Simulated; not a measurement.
# LiPd2N3: one candidate of a structure search, part 3 of 4

Aim: relax a trial structure of LiPd2N3 and see where it ends.

DFT PBE, scalar-relativistic, plane waves, PAW. The steps go on from the part before.

## 6. Relaxation on the finer mesh

The end of the coarse run is made exact in the group found at a tolerance of 0.06 Å and reduced to its primitive cell.

The input, input.yaml:

```yaml
crystal:
  lattice:
    - [4.3614134676, 0.0, 0.0]
    - [0.0, 4.3614134676, 0.0]
    - [0.0, 0.0, 3.7903886985]
  atoms:
    - { symbol: Li, position: [0.0, 0.0, 0.5] }
    - { symbol: Pd, position: [0.5, 0.0, 0.0] }
    - { symbol: Pd, position: [0.0, 0.5, 0.0] }
    - { symbol: "N", position: [0.0, 0.0, 0.0] }
    - { symbol: "N", position: [0.5, 0.0, 0.5] }
    - { symbol: "N", position: [0.0, 0.5, 0.5] }
basis:
  ecutwfc: 420
kpoints:
  mp_grid: { grid: [10, 10, 10] }
hamiltonian:
  xc: pbe
scf:
  occupations: { method: gaussian, width: 0.1 }
output:
  forces: true
  stress: true
  eigenvalues: true
  write_density: true
  write_potential: true
  elf: true
  volumetric_format: npy
relax:
  adjacent_minimum: "off"
  f_tol: 0.01
  max_steps: 80
  cell: { stress_tol: 0.05 }
```

On the command line:

```sh
$ dft run input.yaml --threads 1 --pin off --max-ram 2560MiB --backend cpu --events-out ev --progress --plain --runs-dir out
```

Log:

```text
Warning: RAYON_NUM_THREADS=1 ignored (pool sized by the plan → 1); use --threads N
Engine: dft, x86_64-unknown-linux-gnu
Pseudopotentials: kind: paw
Pseudopotential: Li, paw, valence charge 3, recommended cutoff 420 eV (normal), Li.paw
Pseudopotential: Pd, paw, valence charge 18, recommended cutoff 420 eV (normal), Pd.paw
Pseudopotential: N, paw, valence charge 5, recommended cutoff 420 eV (normal), N.paw
Functional definition: PBE
  parameter kappa = 0.804
  parameter beta = 0.06672455060314922
  exchange = pbe_x(kappa = kappa, mu = beta*pi^2/3)
  correlation = pbe_c(beta = beta)
Crystal: 6 atoms, lattice volume = 72.100 Å³
Basis set: ecut = 420 eV, 1437 PW (Γ), exchange–correlation on 60×60×54 points (8 copies of the dense FFT grid, shifted against one another)
Bands: 33, of which v1, the nominal top of the filled ones, is band 27 counted from 1 (26 counted from 0)
Symmetry: 16 space group operations
Space group: P4/mmm (ITA 123), of the structure as read, at distance tolerance 4.2e-5 Å
k-points: 126 of 1000
Non-local potential: Li, projectors of the file, l = 0: 3, l = 1: 2, l = 2: 1
Non-local potential: Pd, projectors of the file, l = 0: 2, l = 1: 2, l = 2: 2, l = 3: 1
Non-local potential: N, projectors of the file, l = 0: 2, l = 1: 2, l = 2: 1
PAW form: soft (Blöchl's): semilocal exchange-correlation on the pseudo side does not see the compensation charge
PAW one-centre angular grid: Li, 110 points (default); XC on 64 Gauss nodes
PAW one-centre angular grid: Pd, 590 points (default); XC on 64 Gauss nodes
PAW one-centre angular grid: N, 110 points (default); XC on 64 Gauss nodes
Initial density: superposition of atomic densities (neutral atoms: chi_scale 0, normalization atom), corrected by the library's trained network
Initial wavefunctions: pseudopotential atomic-orbital guess
Functional: x = pbe(κ = 0.804, μ = 0.2195149727645171), c = pbe(β = 0.06672455060314922)
SCF iter   1: F=—  HF=-15296.633916 eV  |F-HF|=—  |Δ(HF+E_count)|=         —  Δρ=1.88e-2  dr2=1.15e-1  ethr=1.77e-3  ⟨swp⟩=5.7  Hψ=16882  notcnv=0
preconditioner: auto → LDOS  [metal: Δε(μ)=0.008 eV  Ē_g=8.507 eV  σ=0.100 eV  W_gap=0.05  n_scr=18 (ndim 8)  ℏωp=26.2 eV  f_vac=0.051  D(μ)=4.30/eV (n_scr^D=38)  β→1.0]
SCF iter   2: F=—  HF=-15296.615858 eV  |F-HF|=—  |Δ(HF+E_count)|=   1.81e-2  Δρ=7.95e-3  dr2=4.63e-2  ethr=2.12e-4  ⟨swp⟩=2.4  Hψ=8920  notcnv=0  defer=94
SCF iter   3: F=—  HF=-15296.608169 eV  |F-HF|=—  |Δ(HF+E_count)|=   7.69e-3  Δρ=2.52e-3  dr2=4.70e-3  ethr=8.58e-5  ⟨swp⟩=1.1  Hψ=4116  notcnv=0  defer=94
SCF iter   4: F=—  HF=-15296.607966 eV  |F-HF|=—  |Δ(HF+E_count)|=   2.03e-4  Δρ=8.14e-4  dr2=2.92e-4  ethr=8.71e-6  ⟨swp⟩=2.5  Hψ=5847  notcnv=0  defer=94
SCF iter   5: F=—  HF=-15296.607881 eV  |F-HF|=—  |Δ(HF+E_count)|=   8.46e-5  Δρ=1.42e-4  dr2=1.16e-5  ethr=5.40e-7  ⟨swp⟩=2.5  Hψ=7540  notcnv=0  defer=94
SCF iter   6: F=—  HF=-15296.607727 eV  |F-HF|=—  |Δ(HF+E_count)|=   1.55e-4  Δρ=2.85e-5  dr2=3.89e-7  ethr=2.15e-8  ⟨swp⟩=2.0  Hψ=6474  notcnv=0  defer=94
SCF iter   7: F=-15296.607727 eV  HF=-15296.607727 eV  |F-HF|=3.13e-8  |Δ(HF+E_count)|=   1.52e-7  Δρ=9.78e-6  dr2=6.73e-8  ethr=1.85e-10  ⟨swp⟩=11.1  Hψ=27501  notcnv=0
SCF 1 converged in 7 iterations: F = -15296.607727 eV  dr2 = 6.73e-8
relax step   1: F+E_penalty+E_count = -15296.60772682 eV  Δ(F+E_penalty+E_count) = +0.000e0 eV  max|allowed force component| = 3.803e-29 eV/Å  Δτ_max = 0.0000 Å  P = +0.084 GPa  Ω = 72.100 Å³  (7 SCF iters, dr2 threshold 1.00e-7 eV, accepted)
Crystal: 6 atoms, lattice volume = 72.757 Å³
Basis set: ecut = 420 eV, 1461 PW (Γ), exchange–correlation on 60×60×54 points (8 copies of the dense FFT grid, shifted against one another)
Initial density: handed on by an earlier stage of this run
Initial wavefunctions: those handed on with the density
iter 1 solved again at ethr=1.26e-5 eV; its pass at ethr=3.10e-3 eV (dr2=6.79e-3 eV) is discarded
SCF iter   1: F=—  HF=-15296.621801 eV  |F-HF|=—  |Δ(HF+E_count)|=         —  Δρ=3.11e-3  dr2=7.02e-3  ethr=1.26e-5  ⟨swp⟩=1.8  Hψ=19583  notcnv=0
preconditioner: auto → LDOS  [metal: Δε(μ)=0.005 eV  Ē_g=8.502 eV  σ=0.100 eV  W_gap=0.03  n_scr=18 (ndim 8)  ℏωp=26.1 eV  f_vac=0.056  D(μ)=3.95/eV (n_scr^D=30)  β→1.0]
SCF iter   2: F=—  HF=-15296.620857 eV  |F-HF|=—  |Δ(HF+E_count)|=   9.44e-4  Δρ=1.32e-3  dr2=5.53e-4  ethr=1.26e-5  ⟨swp⟩=2.4  Hψ=5987  notcnv=0
SCF iter   3: F=—  HF=-15296.620611 eV  |F-HF|=—  |Δ(HF+E_count)|=   2.47e-4  Δρ=3.92e-4  dr2=1.23e-4  ethr=1.02e-6  ⟨swp⟩=2.0  Hψ=6302  notcnv=0
SCF iter   4: F=—  HF=-15296.620601 eV  |F-HF|=—  |Δ(HF+E_count)|=   1.01e-5  Δρ=1.37e-4  dr2=1.35e-5  ethr=2.28e-7  ⟨swp⟩=2.7  Hψ=6482  notcnv=0
SCF iter   5: F=—  HF=-15296.620598 eV  |F-HF|=—  |Δ(HF+E_count)|=   2.29e-6  Δρ=3.59e-5  dr2=9.88e-7  ethr=2.50e-8  ⟨swp⟩=2.3  Hψ=6143  notcnv=0
SCF iter   6: F=-15296.620598 eV  HF=-15296.620598 eV  |F-HF|=4.69e-8  |Δ(HF+E_count)|=   2.44e-8  Δρ=8.93e-6  dr2=6.15e-8  ethr=1.11e-9  ⟨swp⟩=9.2  Hψ=26550  notcnv=0
SCF 2 converged in 6 iterations: F = -15296.620598 eV  dr2 = 6.15e-8
relax step   2: F+E_penalty+E_count = -15296.62059818 eV  Δ(F+E_penalty+E_count) = -1.287e-2 eV  max|allowed force component| = 1.757e-28 eV/Å  Δτ_max = 0.0000 Å  P = -0.103 GPa  Ω = 72.757 Å³  energy of the carried Pulay correction = -1.428e-3 eV  (6 SCF iters, dr2 threshold 6.00e-7 eV, accepted)
Crystal: 6 atoms, lattice volume = 73.513 Å³
Basis set: ecut = 420 eV, 1453 PW (Γ), exchange–correlation on 60×60×54 points (8 copies of the dense FFT grid, shifted against one another)
iter 1 solved again at ethr=1.21e-5 eV; its pass at ethr=3.10e-3 eV (dr2=6.52e-3 eV) is discarded
SCF iter   1: F=—  HF=-15296.629504 eV  |F-HF|=—  |Δ(HF+E_count)|=         —  Δρ=4.06e-3  dr2=6.79e-3  ethr=1.21e-5  ⟨swp⟩=2.0  Hψ=19528  notcnv=0
preconditioner: auto → LDOS  [metal: Δε(μ)=0.017 eV  Ē_g=8.515 eV  σ=0.100 eV  W_gap=0.09  n_scr=18 (ndim 8)  ℏωp=26.0 eV  f_vac=0.058  D(μ)=3.88/eV (n_scr^D=30)  β→1.0]
SCF iter   2: F=—  HF=-15296.628546 eV  |F-HF|=—  |Δ(HF+E_count)|=   9.58e-4  Δρ=1.83e-3  dr2=1.61e-3  ethr=1.21e-5  ⟨swp⟩=2.0  Hψ=6303  notcnv=0
SCF iter   3: F=—  HF=-15296.628281 eV  |F-HF|=—  |Δ(HF+E_count)|=   2.65e-4  Δρ=2.20e-4  dr2=3.11e-5  ethr=2.98e-6  ⟨swp⟩=2.7  Hψ=6630  notcnv=0
SCF iter   4: F=—  HF=-15296.628042 eV  |F-HF|=—  |Δ(HF+E_count)|=   2.39e-4  Δρ=8.07e-5  dr2=2.58e-6  ethr=5.76e-8  ⟨swp⟩=2.0  Hψ=6591  notcnv=0
SCF iter   5: F=-15296.628042 eV  HF=-15296.628042 eV  |F-HF|=9.42e-9  |Δ(HF+E_count)|=   3.15e-8  Δρ=2.36e-5  dr2=2.06e-7  ethr=1.11e-9  ⟨swp⟩=9.8  Hψ=29351  notcnv=0
SCF 3 converged in 5 iterations: F = -15296.628042 eV  dr2 = 2.06e-7
relax step   3: F+E_penalty+E_count = -15296.62804204 eV  Δ(F+E_penalty+E_count) = -7.444e-3 eV  max|allowed force component| = 1.548e-29 eV/Å  Δτ_max = 0.0000 Å  P = +0.689 GPa  Ω = 73.513 Å³  energy of the carried Pulay correction = -2.802e-3 eV  (5 SCF iters, dr2 threshold 6.00e-7 eV, accepted)
[... 10 lines left out ...]
relax step   4: F+E_penalty+E_count = -15296.62745653 eV  Δ(F+E_penalty+E_count) = +5.855e-4 eV  max|allowed force component| = 9.839e-29 eV/Å  Δτ_max = 0.0000 Å  P = -0.359 GPa  Ω = 73.958 Å³  energy of the carried Pulay correction = -4.019e-3 eV  (5 SCF iters, dr2 threshold 6.00e-7 eV, accepted)
[... 9 lines left out ...]
relax step   5: F+E_penalty+E_count = -15296.62821958 eV  Δ(F+E_penalty+E_count) = -7.630e-4 eV  max|allowed force component| = 2.488e-29 eV/Å  Δτ_max = 0.0000 Å  P = -0.002 GPa  Ω = 73.742 Å³  energy of the carried Pulay correction = -3.469e-3 eV  (5 SCF iters, dr2 threshold 6.00e-7 eV, accepted)
[... 10 lines left out ...]
relax step   6: F+E_penalty+E_count = -15296.63253410 eV  Δ(F+E_penalty+E_count) = -4.315e-3 eV  max|allowed force component| = 1.469e-29 eV/Å  Δτ_max = 0.0000 Å  P = +0.079 GPa  Ω = 73.742 Å³  stress off target by 1.25e-1 GPa  SCF on the basis re-selected at this cell (its energy is not comparable with the rows above)  (6 SCF iters)
[... 11 lines left out ...]
relax step   7: F+E_penalty+E_count = -15296.63234550 eV  Δ(F+E_penalty+E_count) = +1.886e-4 eV  max|allowed force component| = 1.638e-28 eV/Å  Δτ_max = 0.0000 Å  P = +0.006 GPa  Ω = 73.847 Å³  energy of the carried Pulay correction = -2.381e-4 eV  (6 SCF iters, dr2 threshold 3.90e-8 eV, accepted)
iter 1 solved again at ethr=7.61e-8 eV; its pass at ethr=3.10e-3 eV (dr2=4.11e-5 eV) is discarded
SCF iter   1: F=—  HF=-15296.632816 eV  |F-HF|=—  |Δ(HF+E_count)|=         —  Δρ=5.62e-5  dr2=1.72e-7  ethr=7.61e-8  ⟨swp⟩=3.6  Hψ=27195  notcnv=0
preconditioner: auto → LDOS  [metal: Δε(μ)=0.010 eV  Ē_g=8.480 eV  σ=0.100 eV  W_gap=0.06  n_scr=18 (ndim 8)  ℏωp=25.9 eV  f_vac=0.059  D(μ)=3.90/eV (n_scr^D=30)  β→1.0]
SCF iter   2: F=—  HF=-15296.632601 eV  |F-HF|=—  |Δ(HF+E_count)|=   2.16e-4  Δρ=1.69e-5  dr2=1.24e-7  ethr=3.19e-10  ⟨swp⟩=3.0  Hψ=9015  notcnv=0
SCF iter   3: F=—  HF=-15296.632601 eV  |F-HF|=—  |Δ(HF+E_count)|=   2.59e-7  Δρ=8.17e-6  dr2=2.12e-8  ethr=2.30e-10  ⟨swp⟩=2.0  Hψ=5859  notcnv=0
SCF iter   4: F=—  HF=-15296.632601 eV  |F-HF|=—  |Δ(HF+E_count)|=   2.84e-7  Δρ=1.36e-6  dr2=8.16e-10  ethr=3.92e-11  ⟨swp⟩=2.0  Hψ=6521  notcnv=0
SCF iter   5: F=—  HF=-15296.632601 eV  |F-HF|=—  |Δ(HF+E_count)|=   6.77e-9  Δρ=6.65e-7  dr2=2.72e-10  ethr=1.51e-12  ⟨swp⟩=2.2  Hψ=6467  notcnv=0
SCF iter   6: F=—  HF=-15296.632601 eV  |F-HF|=—  |Δ(HF+E_count)|=  2.00e-11  Δρ=3.85e-7  dr2=8.89e-11  ethr=1.00e-12  ⟨swp⟩=2.9  Hψ=6773  notcnv=0
SCF iter   7: F=-15296.632601 eV  HF=-15296.632601 eV  |F-HF|=5.46e-12  |Δ(HF+E_count)|=  2.36e-11  Δρ=1.20e-7  dr2=9.33e-12  ethr=1.00e-12  ⟨swp⟩=5.3  Hψ=17314  notcnv=0
SCF 8 converged in 7 iterations: F = -15296.632601 eV  dr2 = 9.33e-12
relax step   8: F+E_penalty+E_count = -15296.63260087 eV  Δ(F+E_penalty+E_count) = -2.554e-4 eV  max|allowed force component| = 1.730e-28 eV/Å  Δτ_max = 0.0000 Å  P = +0.008 GPa  Ω = 73.847 Å³  stress off target by 1.26e-2 GPa  SCF on the basis re-selected at this cell (its energy is not comparable with the rows above)  (7 SCF iters)
basis re-selected at this cell: Δ(F+E_penalty+E_count) = -2.554e-4 eV, ΔP = +0.002 GPa vs the last step (what re-selecting the basis moved, of the pressure what is left beyond the Pulay correction that the steps carried, after the strain that the cell walked since its last selection, with what the two solves' SCF thresholds leave and, on support functions, any second-order correction that the steps lacked; it is no measure of the basis error at this ecutwfc). This SCF's stress stands 1.26e-2 GPa from its target on what of the cell is left free (relax.cell.stress_tol is 5.00e-2 GPa) and its largest allowed force component is 1.73e-28 eV/Å (relax.f_tol is 1.00e-2 eV/Å): within both
SCF converged after 7 iterations
Free energy (F): -15296.632601 eV
Harris-Foulkes:  -15296.632601 eV  (|F-HF|=5.46e-12)
Internal energy: -15296.613079 eV  (E = F + TS)
E sigma→0 (E₀):  -15296.622840 eV
Entropy (-TS):   -0.019522 eV (-3.254 meV/atom)
Fermi energy:    9.760255 eV
--- Per-component energies (eV) ---
  E_band       = -701.959912
  E_kinetic    = 1420.957731
  E_local      = -6021.917945  (includes V_loc(G=0)·N_el)
  E_nonlocal   = 536.493069
  E_hartree    = 2370.267544
  E_xc         = -522.851717
  E_vxc        = -658.768809  (∫ρ·V_xc dr)
  E_paw        = -7896.770648  (= ΣΔE_a)
  E_vpaw       = -719.259602  (= ΣTr[D̂ρ^β])
  E_aug_tail   = 0.000622  (compensation charges beyond the density's cutoff)
  E_ewald      = -5182.791734
  E_smearing   = -0.019522  (= −TS)
  E_closure    = -0.000000  (closes the sum)
  Σ components = -15296.632601   (vs F -15296.632601, Δ=0.00e0)
--- Forces (eV/Å), atoms counted from 1 ---
  atom   1  Li    -0.00000000     0.00000000     0.00000000
  atom   2  Pd    -0.00000000    -0.00000000     0.00000000
  atom   3  Pd    -0.00000000     0.00000000     0.00000000
  atom   4  N      0.00000000     0.00000000     0.00000000
  atom   5  N     -0.00000000    -0.00000000     0.00000000
  atom   6  N     -0.00000000    -0.00000000     0.00000000
  max |Σ_I F_I| component: 3.34e-28 eV/Å
--- Stress (GPa, compression-positive) ---
        0.012579       0.000000       0.000000
        0.000000       0.012579       0.000000
        0.000000       0.000000      -0.000350
  P = ⅓ Tr σ = 0.0083 GPa (0.083 kbar)
--- Band table (eV; the first three rows and the last of 126) ---
  k-point 0: bands = ["-75.8481", "-75.8430", "-42.0855", "-42.0783", "-41.4672", "-41.4672", "-41.0445", "-41.0445", "-33.5870", "-5.4493", "-4.5961", "-3.7006", "5.6161", "5.6161", "5.7823", "5.9706", "5.9894", "5.9894", "6.3047", "6.6735", "6.6735", "7.2518", "7.8140", "8.0071", "8.5242", "8.5242", "8.7198", "8.7605", "9.0449", "9.2998", "9.2998", "14.5457", "19.4983"]
  k-point 1: bands = ["-75.8481", "-75.8430", "-42.0860", "-42.0789", "-41.4671", "-41.4671", "-41.0444", "-41.0444", "-33.5869", "-5.3517", "-4.4894", "-3.7140", "5.1745", "5.1745", "5.5421", "5.7882", "6.2674", "6.4135", "6.4135", "6.4233", "6.4233", "6.5883", "7.3256", "8.0078", "8.4775", "8.8267", "8.8267", "9.4354", "9.4465", "9.4465", "9.7379", "14.9543", "19.3914"]
  k-point 2: bands = ["-75.8481", "-75.8430", "-42.0873", "-42.0801", "-41.4669", "-41.4669", "-41.0442", "-41.0442", "-33.5864", "-5.0759", "-4.1847", "-3.7494", "4.4591", "4.6554", "4.6554", "5.0655", "5.8039", "5.9594", "5.9594", "6.2823", "6.8817", "6.8817", "7.3123", "8.0098", "8.4068", "9.3697", "9.3697", "9.8072", "9.9153", "9.9153", "10.7830", "15.9120", "19.0800"]
  k-point 125: bands = ["-75.8455", "-75.8455", "-42.0871", "-42.0871", "-41.4933", "-41.4384", "-41.0690", "-41.0209", "-33.5854", "-3.4972", "-3.4972", "-3.3347", "2.1011", "2.1011", "3.1091", "3.9485", "3.9485", "3.9833", "5.1376", "5.4985", "6.6836", "6.6836", "9.2044", "9.2044", "10.0786", "10.3621", "10.5489", "11.2504", "11.5984", "12.4209", "14.5746", "14.5746", "18.2228"]
--- Relaxed structure (6 steps of the walk, 6 accepted, 2 SCFs on fresh bases) ---
  F+E_penalty+E_count = -15296.63260087 eV   max|allowed force component| = 1.730e-28 eV/Å   (the final SCF, on the basis selected at the relaxed cell)
  cell:  # Å, volume = 73.8470 Å³
    - [4.435276140646939, -3.7840447319148263e-34, 0.0]
    - [-3.7840447319148263e-34, 4.435276140646939, 0.0]
    - [0.0, 0.0, 3.753976880123407]
  atoms:
    - { symbol: Li, position: [1.4446348109881414e-36, 2.299916116996046e-37, 0.5] }
    - { symbol: Pd, position: [0.5000000000000001, 2.299916116996035e-37, 0.0] }
    - { symbol: Pd, position: [4.1614107241897214e-36, 0.5000000000000001, 0.0] }
    - { symbol: N, position: [-4.980755840869563e-36, -1.1499580584980231e-36, 0.0] }
    - { symbol: N, position: [0.5000000000000001, 5.749790292490141e-37, 0.5] }
    - { symbol: N, position: [1.574005092569166e-36, 0.5000000000000001, 0.5] }
```

Run time: 1.8 min. Hardware: 1 thread of Intel Xeon Platinum 8223CL at 3.00GHz (Skylake/Cascade Lake), shared host; peak memory 0.57 GiB.

The steps of the relaxation:

| step | energy from step 1 (eV/cell) | largest force component (eV/Å) | pressure (GPa) | volume (Å³) |
| --- | --- | --- | --- | --- |
| 1 | 0.0000 | 0.0000 | 0.08 | 72.10 |
| 2 | -0.0129 | 0.0000 | -0.10 | 72.76 |
| 3 | -0.0203 | 0.0000 | 0.69 | 73.51 |
| 4 | -0.0197 | 0.0000 | -0.36 | 73.96 |
| 5 | -0.0205 | 0.0000 | 0.00 | 73.74 |
| 6 | -0.0248 | 0.0000 | 0.08 | 73.74 |
| 7 | -0.0246 | 0.0000 | 0.01 | 73.85 |
| 8 | -0.0249 | 0.0000 | 0.01 | 73.85 |

Step 1 is the start. Steps 6, 8 each repeat the geometry before them on a plane-wave basis chosen anew, so the energy can jump there without any move.

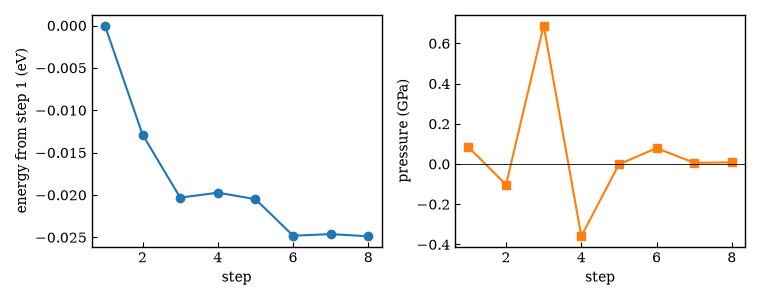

Energy and pressure along the relaxation.

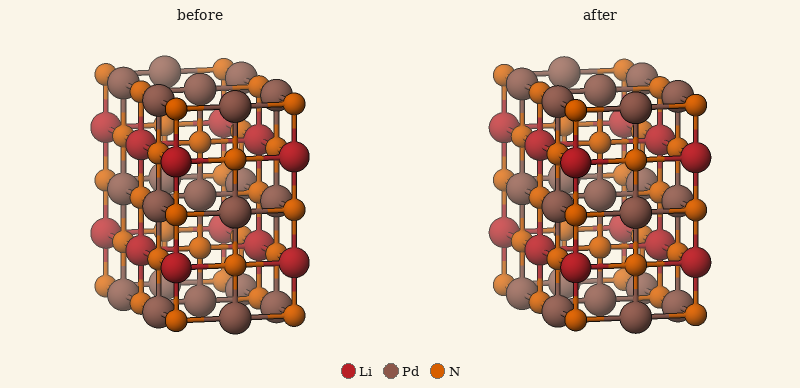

The structure before (left) and after (right) the relaxation, drawn at the same scale. The change is too small to see at this scale.

|  | before | after | change |
| --- | --- | --- | --- |
| a (Å) | 4.361 | 4.435 | +1.7 % |
| b (Å) | 4.361 | 4.435 | +1.7 % |
| c (Å) | 3.790 | 3.754 | -1.0 % |
| volume (Å³/atom) | 12.02 | 12.31 | +2.4 % |
| shortest distance (Å) | 1.895 | 1.877 | -1.0 % |
| space group (0.01 Å) | P4/mmm | P4/mmm | same |

The run keeps the 16 symmetry operations of the start, so it could not have lowered the symmetry.

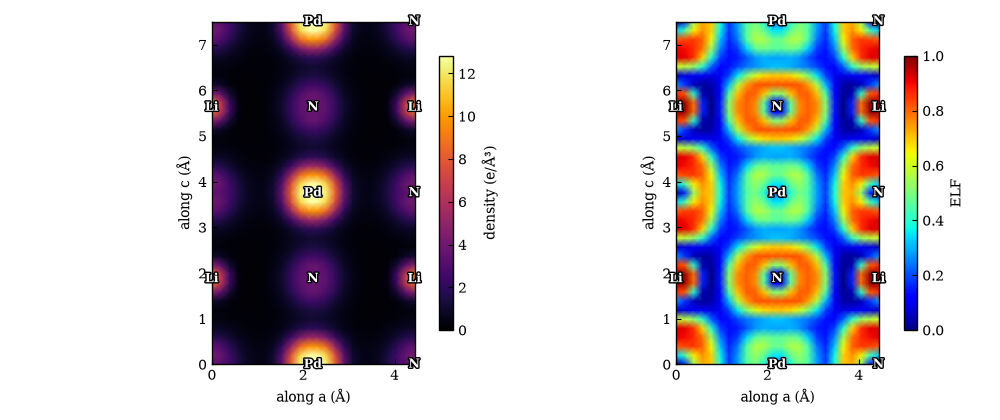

Density (left) and ELF (right) in a lattice plane of the grid's cell (edges 4.44 and 3.75 Å, at 0.000 of the third edge), which holds Li and Pd and N. Only atoms in the plane are labelled. Both are smooth fields of the valence electrons: close to the nuclei they are not physical.

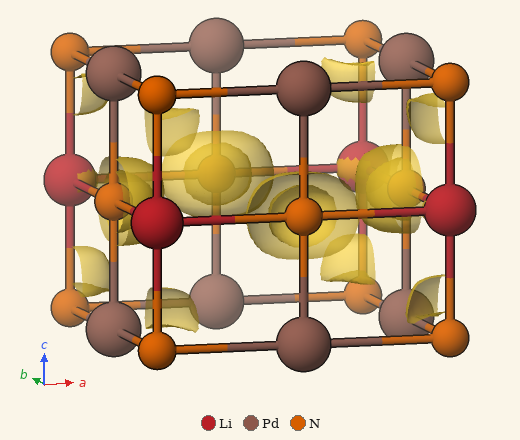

Surface of ELF = 0.77, drawn in one cell.

Maxima of ELF outside the ion cores: 0.92 on the N–Li line, 0.8 Å from N; 0.83 in the shell around N, 0.6 Å from N.

## 7. Variant: ecutwfc 350 eV, occupations.width 0.025

Changes to input.yaml since step 6:

```diff
@@ -13,3 +13,3 @@
 basis:
-  ecutwfc: 420
+  ecutwfc: "350 eV"
 kpoints:
@@ -19,11 +19,7 @@
 scf:
-  occupations: { method: gaussian, width: 0.1 }
+  occupations: { method: gaussian, width: 0.025 }
 output:
   forces: true
+  eigenvalues: true
   stress: true
-  eigenvalues: true
-  write_density: true
-  write_potential: true
-  elf: true
-  volumetric_format: npy
 relax:
```

On the command line:

```sh
$ dft run input.yaml --threads 1 --pin off --max-ram 2560MiB --backend cpu --events-out ev --progress --plain --runs-dir out
```

Log, cut to the lines that bear on the results:

```text
Warning: basis.ecutwfc = 350 eV is below the records' recommended 420 eV, and the density's cutoff is lower with it unless basis.ecutrho_ratio is high enough to keep the records' density cutoff: compare with a run at a higher cutoff
Warning: RAYON_NUM_THREADS=1 ignored (pool sized by the plan → 1); use --threads N
[...]
Pseudopotentials: kind: paw
Pseudopotential: Li, paw, valence charge 3, recommended cutoff 420 eV (normal), Li.paw
Pseudopotential: Pd, paw, valence charge 18, recommended cutoff 420 eV (normal), Pd.paw
[...]
  cell:  # Å, volume = 73.9323 Å³
    - [4.438675384635796, -3.027235785531861e-34, 0.0]
    - [-3.027235785531861e-34, 4.438675384635796, 0.0]
    - [0.0, 0.0, 3.752557860683228]
  atoms:
    - { symbol: Li, position: [-2.6179064723127464e-35, -8.108102717144265e-37, 0.5000000000000001] }
    - { symbol: Pd, position: [0.5, -1.1847712419095845e-35, 0.0] }
    - { symbol: Pd, position: [2.1833481028631415e-35, 0.5, 0.0] }
    - { symbol: N, position: [7.279324350765806e-36, 4.717074051674899e-36, 0.0] }
    - { symbol: N, position: [0.5, 1.0150625878078063e-35, 0.5000000000000001] }
    - { symbol: N, position: [1.8731289484886357e-35, 0.5, 0.5000000000000001] }
```

Wall time 2.1 min (1 thread of Intel Xeon Platinum 8223CL at 3.00GHz (Skylake/Cascade Lake), shared host); peak memory 0.53 GiB.

| run | ending | energy change | pressure (GPa) | gap (eV) | force (eV/Å) | cycles | time |
| --- | --- | --- | --- | --- | --- | --- | --- |
| step 6 | converged | 0 | 0.0 | 0.00 | 0.00 | - | 1.8 min |
| variant | converged | +32.4 meV/atom (σ→0) | 0.0 | 0.00 | 0.00 | - | 2.1 min |

Changing the cutoff and smearing moves the energy by +32.4 meV/atom (σ→0 values), and the final volume goes from 73.85 to 73.93 Å³. More than one kind of setting changed, and this run alone doesn't tell their shares apart. The log warns that the cutoff is under what these potentials recommend, so the shift holds truncation error. These settings are too coarse to quote as the system's properties.

[end of part 3 of 4]
